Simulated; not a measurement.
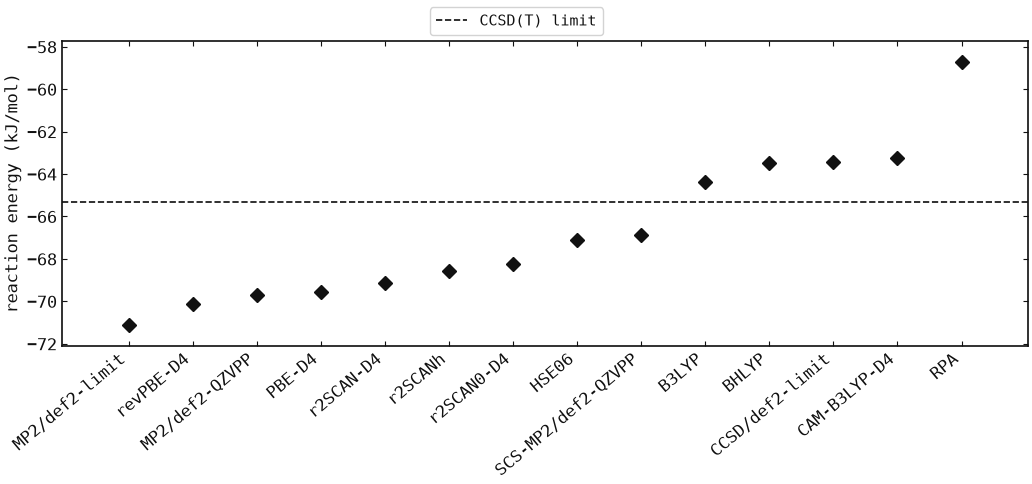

Electronic reaction energy of C₃H₉ClSi (C[Si](C)(C)Cl) + H₂S (S) → C₂H₇ClSSi (C[Si](C)(S)Cl) + CH₄ (C) (SMILES in brackets) at several levels (functionals in def2-TZVPP unless a basis is named), isolated molecules at PBE0-D4 triple-zeta geometries, minima by their frequencies, no zero-point or thermal terms. The line is frozen-core CCSD(T) at the basis limit (MP2 extrapolated from triple and quadruple zeta, plus CCSD(T) less MP2 in a smaller set). RPA holds a correlation term that converges slowly with the basis, so part of the distance to the limit is basis error. No dispersion term is added to r2SCANh, HSE06, B3LYP and BHLYP. The distance of MP2/def2-QZVPP and SCS-MP2/def2-QZVPP to the limit includes basis error.

### Which level comes closest to the line (CCSD(T) limit), and which misses most?

Closest B3LYP (−64.4 kJ/mol), against −65.3 kJ/mol; farthest RPA (−58.7 kJ/mol).

### What do zero-point energy and temperature add?

Zero-point change 7.1 kJ/mol; at 298.15 K and 1 bar the CCSD(T) limit plus thermal terms gives an enthalpy of reaction of −58.1 and a free energy of −57.0 kJ/mol (harmonic PBE0-D4 modes, ideal gas).
